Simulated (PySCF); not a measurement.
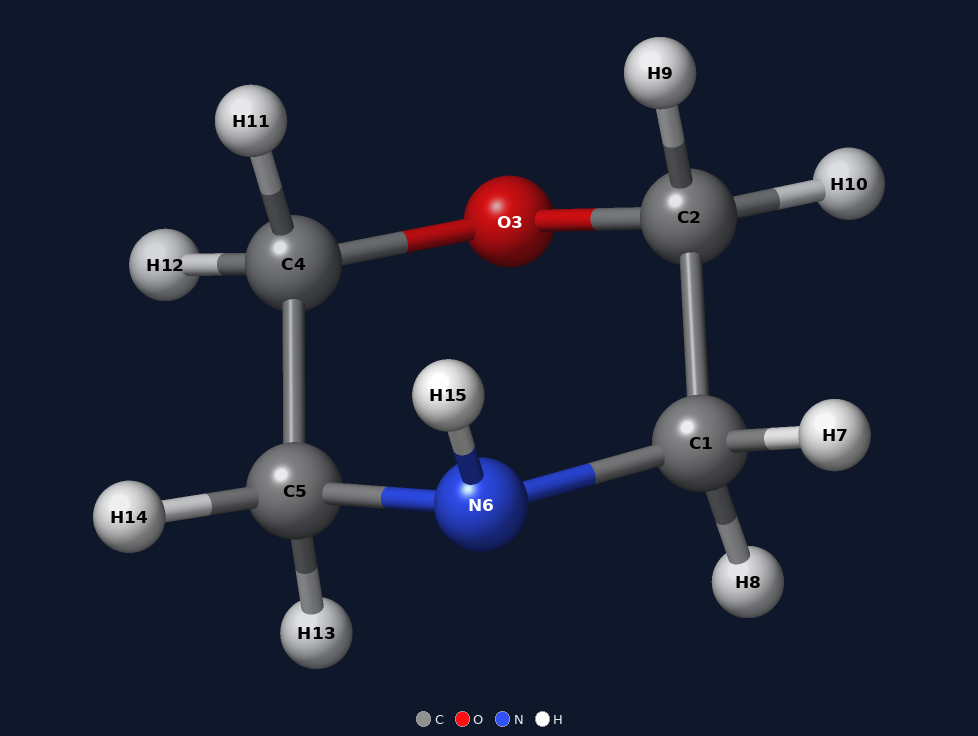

The computed structure is the end point of a PBE0-D3(BJ)/def2-TZVP optimisation. No frequency run is at hand to confirm it as a minimum. Method: GIAO ωB97X-D/pcSseg-2 NMR shielding, non-relativistic, gas phase (PySCF 2.14.0), and the same with a continuum solvent (IEF-PCM, Bondi radii x 1.2, gas-phase geometry).

How do dipole (D), HOMO–LUMO gap (eV), σ(O3) (ppm), σ(H15) (ppm), σ(N6) (ppm) change in chloroform (ε = 4.7)?

```
    medium  dipole (D)  HOMO–LUMO gap (eV)  σ(O3) (ppm)  σ(H15) (ppm)  σ(N6) (ppm)
 gas phase        1.28               10.39        289.6         31.29        217.5
chloroform        1.64               10.63        294.8         30.81        220.9
```

Cost: of two timed runs behind this (wB97X-D/pcSseg-2 NMR shielding; inputs of 15 atoms), the shorter took 66 s of wall time and the longer 69 s, on one thread of Arm Neoverse V1. The hosts were shared, so the times are rough.
